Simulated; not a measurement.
# Calculations on CH5Cl2In

**1. Relaxation**

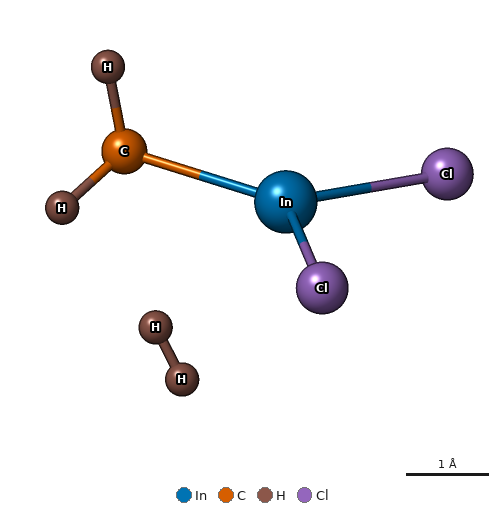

This is the input geometry for a relaxation of CH5Cl2In. The picture is a ball-and-stick view, seen at a tilt.

The run was meant to prepare an end point of a later path (reaction) calculation, from a guessed geometry; whether the relaxed structure still is that end point isn't judged here.

Computed with RKS PBE-D4/def2-SVP.

Input
```yaml
crystal:
  periodic: [false, false, false]
  atoms:
    - { symbol: In, position_ang: [0.020419, 0.202165, 0.192502] }
    - { symbol: C, position_ang: [0.005847, 0.11847, 2.364608] }
    - { symbol: H, position_ang: [-0.963628, -0.316976, 2.673881] }
    - { symbol: H, position_ang: [0.857176, -0.499391, 2.710248] }
    - { symbol: H, position_ang: [0.104698, 1.146419, 2.770355] }
    - { symbol: Cl, position_ang: [1.973239, 0.112389, -1.141299] }
    - { symbol: Cl, position_ang: [-1.943499, 0.427724, -1.114335] }
    - { symbol: H, position_ang: [-0.288532, -2.60784, 1.107011] }
    - { symbol: H, position_ang: [-0.237919, -2.050259, 1.566629] }
basis:
  gaussian: { orbitals: def2-SVP }
hamiltonian:
  xc: pbe
  dispersion: d4
relax:
  f_tol: 0.03
  max_steps: 50
```

Launched with:
```bash
dft run input.yaml --threads 2 --pin off --max-ram 3072MiB --backend cpu --events-out ev --progress --plain --runs-dir out
```

Predict the outcome.

Answer. Over 21 accepted moves (24 points after the start) the energy falls by 17.5 kJ/mol. Largest force component: 1.4 eV/Å at the start, 0.01 eV/Å at the end. The line search rejected the trial steps at points 16, 18, 22 of the run, counted from 0. The forces were under the threshold at step 8 (counted from 0), but the run went on from there. H9 moves most after the best rigid fit: 0.89 Å. By element the largest moves are H 0.89 Å, Cl 0.50 Å, C 0.32 Å, In 0.23 Å. Some distances before and after: In1–H9 2.651 → 2.847 Å, H8–H9 0.724 → 0.772 Å, In1–C2 2.174 → 2.155 Å.

Final geometry:

```xyz
9

In    0.0467    0.1048    0.3999
C     0.0618    0.3791    2.5377
H    -0.8755   -0.0321    2.9547
H     0.9431   -0.1437    2.9525
H     0.1311    1.4624    2.7493
Cl    1.9994    0.0161   -0.9403
Cl   -1.9199   -0.0365   -0.9215
H    -0.7163   -2.5347    0.4512
H    -0.1426   -2.6827    0.9460
```

After the run, drawn alike:

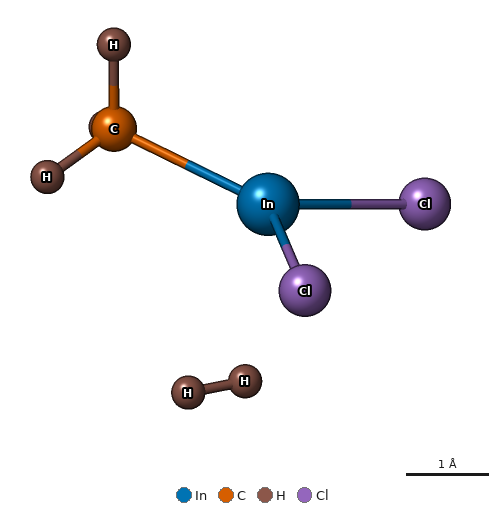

**2. Relaxation**

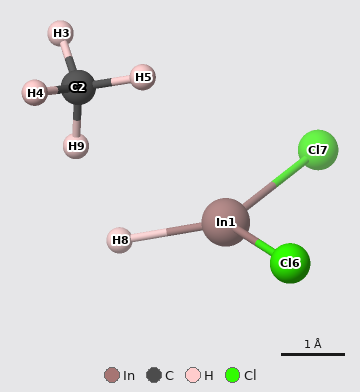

This is the input geometry for a relaxation of CH5Cl2In. A ball-and-stick model, seen from a free direction.

The run was meant to prepare an end point of a later path (reaction) calculation, from a guessed geometry; whether the relaxed structure still is that end point isn't judged here.

Computed with RKS PBE-D4/def2-SVP.

Input file:
```yaml
crystal:
  periodic: [false, false, false]
  atoms:
    - { symbol: In, position_ang: [-0.104345, -0.643571, -0.583892] }
    - { symbol: C, position_ang: [-0.024619, -0.33098, 2.77779] }
    - { symbol: H, position_ang: [-0.975841, -0.204126, 3.326268] }
    - { symbol: H, position_ang: [0.802863, -0.501417, 3.490657] }
    - { symbol: H, position_ang: [0.188893, 0.595141, 2.203963] }
    - { symbol: Cl, position_ang: [1.92799, 0.388872, -1.191799] }
    - { symbol: Cl, position_ang: [-1.994461, 0.498367, -1.416369] }
    - { symbol: H, position_ang: [-0.191026, -2.070476, 0.433154] }
    - { symbol: H, position_ang: [-0.101655, -1.19911, 2.089828] }
basis:
  gaussian: { orbitals: def2-SVP }
hamiltonian:
  xc: pbe
  dispersion: d4
relax:
  f_tol: 0.03
  max_steps: 50
```

Launched with:
```bash
dft run input.yaml --threads 2 --pin off --max-ram 3072MiB --backend cpu --events-out ev --progress --plain --runs-dir out
```

Predict the outcome.

The energy falls by 5.17 kcal/mol in 20 accepted moves (21 points after the start). Largest force component: 0.59 eV/Å at the start, 0.014 eV/Å at the end. The line search rejected the trial step at point 12 of the run, counted from 0. The forces were under the threshold at step 11 (counted from 0), but the run went on from there. H3 moves most after the best rigid fit: 1.18 Å. By element the largest moves are H 1.18 Å, Cl 0.88 Å, In 0.21 Å, C 0.19 Å. Some distances before and after: In1–C2 3.377 → 3.071 Å, In1–H8 1.754 → 1.717 Å, In1–Cl6 2.359 → 2.366 Å. Among the angles between lasting bonds that change: H3–C2–H4 110.0° → 108.0°. The run took 45 s on 2 threads of Arm Neoverse V1, on a shared host, peak memory 0.15 GiB.

Step by step:

```tsv
step	E − E(0), kcal/mol	largest force component, eV/Å	note
0	0.00	0.5901	
1	-1.87	0.1894	
2	-2.70	0.1373	
3	-3.17	0.1137	
4	-3.43	0.2191	
5	-3.76	0.2765	
6	-4.07	0.3028	
7	-4.26	0.1653	
8	-4.42	0.3021	
9	-4.58	0.2288	
10	-4.76	0.0655	
11	-4.94	0.0288	
12	-4.76	0.5297	rejected
13	-5.01	0.0661	
14	-5.05	0.1549	
15	-5.09	0.0952	
16	-5.10	0.1712	
17	-5.14	0.0978	
18	-5.15	0.0295	
19	-5.16	0.0182	
20	-5.17	0.0315	
21	-5.17	0.0135
```

Final geometry:

```xyz
9

In   -0.1601   -0.7512   -0.4131
C     0.0391   -0.2737    2.6138
H    -0.9031    0.1342    2.1949
H     0.0966    0.0233    3.6788
H     0.9170    0.1519    2.0882
Cl    1.7730    0.5554   -0.8053
Cl   -2.1437    0.5313   -0.5528
H    -0.1386   -2.4585   -0.2331
H     0.0476   -1.3799    2.5581
```

After the run, drawn alike:

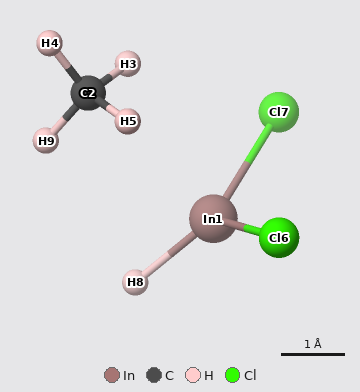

**3. Path**

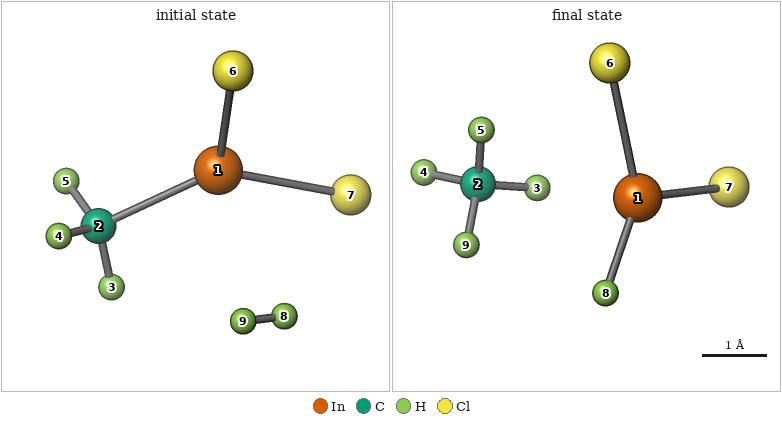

The two relaxed end points of a path for CH5Cl2In, made up at the start of CH3Cl2In and H₂. Style: ball-and-stick. Shown at a tilt.

These are results of an electronic-structure code, RKS PBE-D4/def2-SVP, not measurements.

Set-up: 7 movable images; climbing image; force threshold 0.05 eV/Å; iteration limit 60.

Start:
```xyz
9

In    0.0575    0.0921    0.3939
C     0.0499    0.3978    2.5275
H    -0.8933   -0.0044    2.9401
H     0.9249   -0.1215    2.9597
H     0.1203    1.4839    2.7240
Cl    2.0246   -0.0222   -0.9231
Cl   -1.8948   -0.0626   -0.9470
H    -0.7145   -2.5440    0.4756
H    -0.1468   -2.6864    0.9788
```

End:
```xyz
9

In   -0.1896   -0.8115   -0.3964
C     0.0604   -0.2232    2.6072
H    -0.8805    0.1850    2.1858
H     0.1380    0.1128    3.6592
H     0.9380    0.1666    2.0541
Cl    1.7599    0.4450   -0.8640
Cl   -2.1527    0.4997   -0.5582
H    -0.1949   -2.5109   -0.1517
H     0.0492   -1.3308    2.5936
```

Question: What barrier does the band find between them, and by what path?

Answer: Forward barrier 185.0 kJ/mol, backward barrier 229.6 kJ/mol, with image 3 at the top; the reaction energy is −44.7 kJ/mol. Breaking: H8–H9 (0.77 → 1.12 at the top → 3.00 Å), In1–C2 (2.16 → 2.37 at the top → 3.07 Å). Forming: C2–H9 (3.46 → 1.53 at the top → 1.11 Å), In1–H8 (2.75 → 1.97 at the top → 1.72 Å). The band converged in 29 iterations, with a climbing image at the top. At the top, the vibrational analysis gives one imaginary mode (1673i cm⁻¹), as a transition state must have.

Energies of the converged images:

| image | path (Å) | E (kJ/mol) |
| --- | --- | --- |
| 0 | 0.00 | 0.0 |
| 1 | 1.14 | 0.5 |
| 2 | 2.28 | 14.5 |
| 3 | 3.41 | 185.0 |
| 4 | 3.97 | 48.8 |
| 5 | 4.52 | -23.6 |
| 6 | 5.07 | -40.0 |
| 7 | 5.62 | -44.1 |
| 8 | 6.17 | -44.7 |

The geometry at the top of the path:

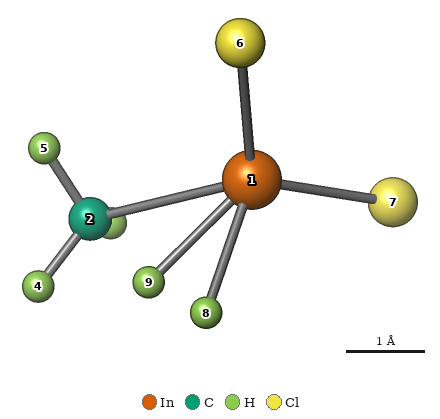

Limits of the set-up: the start holds two separate molecules, 2.7 Å apart at their closest, whose relative position is a soft coordinate.

Cost: 6.4 min on 2 threads of Arm Neoverse V1, with other jobs on the host, peak memory 0.15 GiB.
